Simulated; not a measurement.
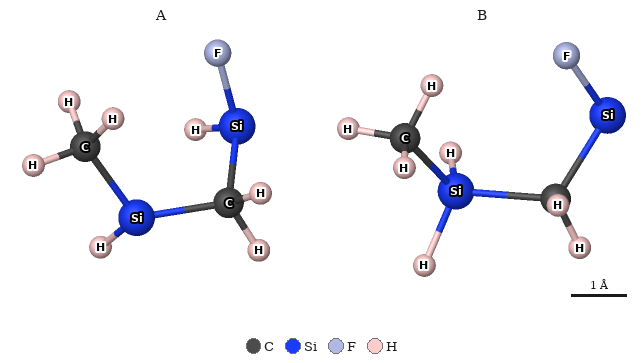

Two geometries of C2H7FSi2, drawn at one scale. One is the start of a relaxation, the other its converged end. Style: ball-and-stick. Shown at a tilt.

Method: RKS PBE0/def2-SVP. (no spin polarisation; force threshold 0.015 eV/Å; at most 40 steps)

### Which geometry has the lower energy?

Structure B is the relaxed one. The run was meant to prepare an end point of a later path (inversion) calculation, from a guessed geometry; whether the relaxed structure still is that end point isn't judged here. The atom that moves furthest after the best rigid fit is an H atom (1.38 Å). Largest moves by element: H 1.38 Å, Si 1.07 Å, F 0.85 Å, C 0.33 Å. Among the contacts that change: H–Si 1.448 → 3.226 Å, H–Si 3.274 → 1.503 Å, C–Si 1.732 → 1.900 Å, C–Si 1.789 → 1.875 Å. New bonds form, among them: H–Si (3.27 → 1.50 Å). Bonds break, among them: H–Si (1.45 → 3.23 Å). Bond angles that change, for instance: C–Si–F 107.5° → 98.2°, H–C–H 99.5° → 108.6°, Si–C–H 114.8° → 106.9°. Over 27 accepted moves (29 points after the start) the energy falls by 182.4 kJ/mol. The largest force component goes from 3.9 to 0.01 eV/Å. The line search rejected the trial steps at points 12, 21 of the run, counted from 0. Cost: 73 s on 2 threads of Intel(R) Xeon(R) Platinum 8488C (Sapphire Rapids), on a shared host, peak memory 0.28 GiB.
